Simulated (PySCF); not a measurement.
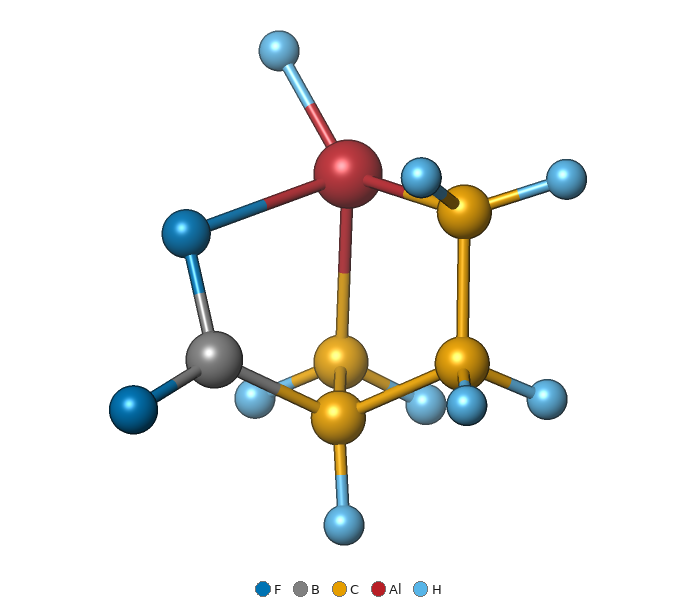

A ball-and-stick model of a molecule. Every bond is drawn as one stick, whatever its order.

The computed structure is the end point of a GFN2-xTB optimisation. No frequency run is at hand to confirm it as a minimum.

Question: Give the formula.

Answer: C4H8AlBF2, 16 atoms: 4 carbon, 8 hydrogen, 1 aluminium, 1 boron and 2 fluorine.

Question: Count the bonded pairs by element.

Answer: 7 C–H, 3 C–C, 2 C–Al, 2 B–F, 1 C–B, 1 Al–H, 1 Al–F. Sticks follow a distance rule.

Question: Give the symmetry (Schoenflies symbol).

Answer: C1.

The parts below concern this one geometry. Atoms keep their numbers from picture to picture.

### Shape

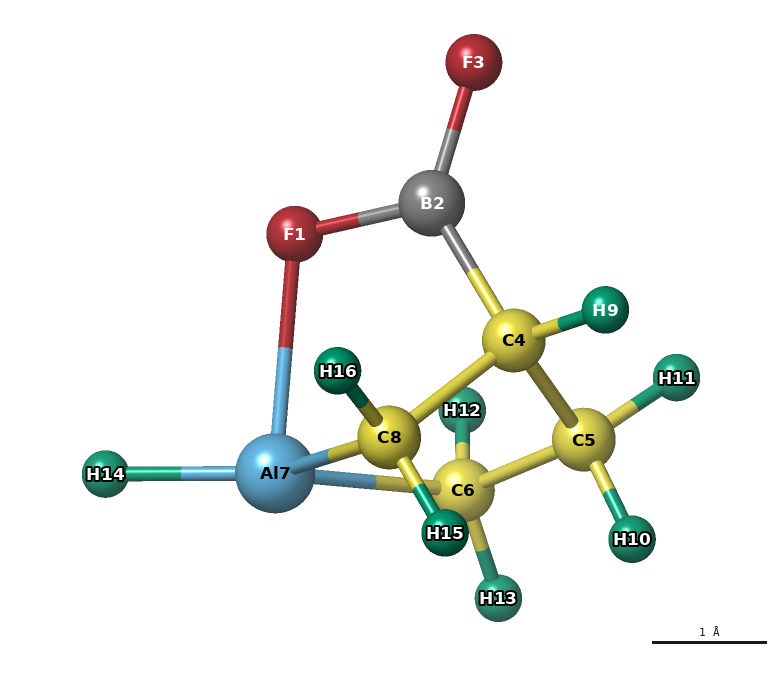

No frequency run is at hand to confirm it as a minimum.

What are the angles F1–Al7–C6, F1–Al7–C8, B2–F1–Al7, B2–C4–C5, B2–C4–H9, C4–C5–C6, C4–C5–H10, C5–C4–H9, C5–C6–H12, C6–C5–H11, Al7–C6–H12, Al7–C6–H13?

| angle | degrees |
| --- | --- |
| F1–Al7–C6 | 87.7 |
| F1–Al7–C8 | 82.9 |
| B2–F1–Al7 | 103.8 |
| B2–C4–C5 | 108.1 |
| B2–C4–H9 | 114.6 |
| C4–C5–C6 | 111.8 |
| C4–C5–H10 | 106.3 |
| C5–C4–H9 | 107.6 |
| C5–C6–H12 | 109.0 |
| C6–C5–H11 | 112.0 |
| Al7–C6–H12 | 112.5 |
| Al7–C6–H13 | 121.7 |

### NMR shielding

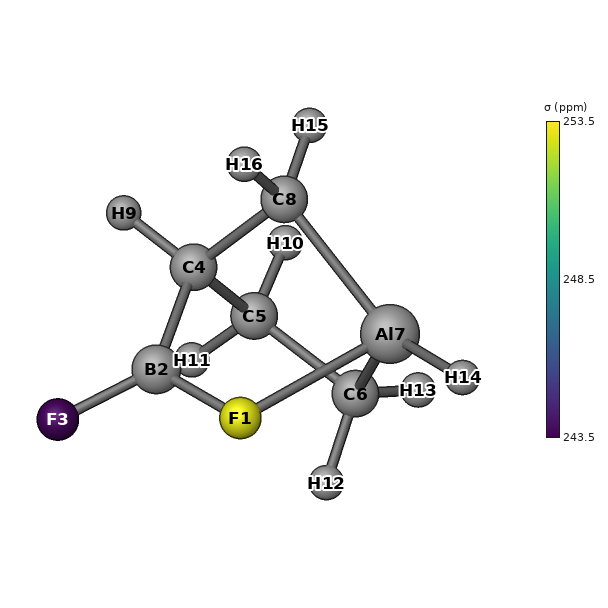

Atoms are coloured by their isotropic NMR shieldings (F only, the others grey). No frequency run is at hand to confirm it as a minimum. Level of theory: GIAO PBE0/pcSseg-1 NMR shielding, non-relativistic, gas phase (PySCF 2.14.0).

Give the isotropic NMR shieldings of the F atoms atom by atom.

| atom | σ (ppm) |
| --- | --- |
| F1 | 253.1 |
| F3 | 243.7 |

### Electronic properties

No frequency run is at hand to confirm it as a minimum. Level of theory: PBE0/def2-SVPD, gas phase (PySCF 2.14.0). Excitations: vertical, linear response.

Computed properties:

- dipole moment: 1.20 D
- HOMO energy (Kohn–Sham orbital): −7.07 eV
- LUMO energy (Kohn–Sham orbital): −0.38 eV
- HOMO–LUMO gap: 6.70 eV
- mean static polarisability: 82.6 bohr³
- lowest vertical singlet excitation: 5.42 eV
- its oscillator strength: 0.005
- brightest of the 6 lowest singlets: 6.91 eV
- its oscillator strength: 0.04

### Ring current

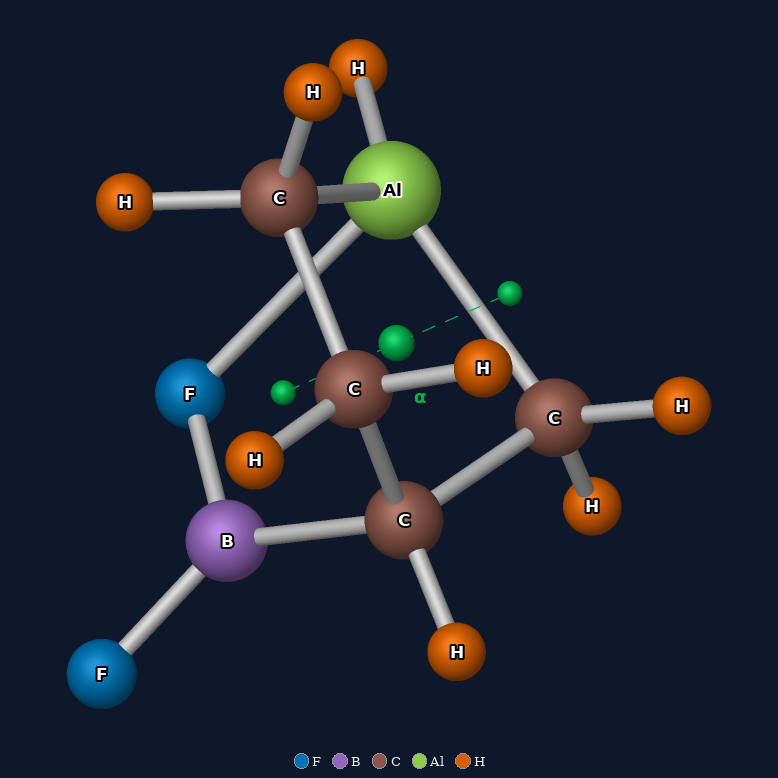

The small points mark where nucleus-independent chemical shifts (NICS) were computed: at the centre of each lettered ring and 1 Å above and below it. No frequency run is at hand to confirm it as a minimum. Properties computed with GIAO PBE0/pcSseg-1 NMR shielding, non-relativistic, gas phase (PySCF 2.14.0).

Give NICS(0), NICS(1) and the out-of-plane component NICS(1)zz for each ring (means of the two sides).

```csv
ring,members,NICS(0),NICS(1),NICS(1)zz
α,C4Al,−5.1,−4.4,−5.4
```

Values in ppm.

Question: What do the values say about the ring currents?

Answer: Ring α: weak, as in a non-aromatic ring. NICS is one index among several.

The geometry is semi-empirical. Around Al, B such bond lengths and angles can be off by a tenth of an ångström or more and by several degrees, and values that hang on the shape move with them.

Wall-clock times with 16 atoms in the input: PBE0/pcSseg-1 NMR shielding, 80 s; TDDFT PBE0/def2-SVPD, 98 s. They ran on one thread (processor not recorded). Each time covers all that its run computed.
